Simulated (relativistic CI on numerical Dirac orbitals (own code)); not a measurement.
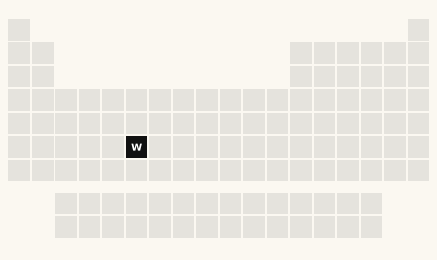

*The place of tungsten in the periodic table.*

**Run report: W²⁺, relativistic CI calculation**

- system: W²⁺.
- method: Dirac-Coulomb-Breit CI, KLI orbitals optimised for each configuration, model QED (radiative potential, 1s self-energy scaled to tabulated hydrogen-like ionisation energies), numerical settings as typed (relativistic CI on numerical Dirac orbitals, in-house)

Input file:
```
atom W  Z=74  charge=2  electrons=72
nucleus A=184  rms_radius_fm=5.3658
hamiltonian dirac-coulomb  breit=on  qed=on  c_scale=1
orbitals kli  potential=per-configuration
slater_scale 1
correlation none
mixing on
grid step=0.0125 r_max=86.5
scf mixing=0.4 start=green max_iterations=1 tolerance=2e-08 node_fill=0.05
configurations
  [Xe] 4f14 5d4
  [Xe] 4f14 5d3 6s
  [Xe] 4f14 5d2 6s2
end
```

Launched within a batch (the task file carries these settings):
```bash
python <driver script> task.json out
```

The program writes its results to a structured record and prints no log; tables and figures of this report are taken from that record.

What the run reported:

- outcome: not converged
- hardware: 1 CPU thread, shared host

Diagnosis:

This input holds a deliberate fault: iterations. The run did not meet its convergence test, so its last values are not results. Caveats: SCF of 1s2 2s2 2p6 3s2 3p6 3d10 4s2 4p6 4d10 4f14 5s2 5p6 5d4 did not converge.
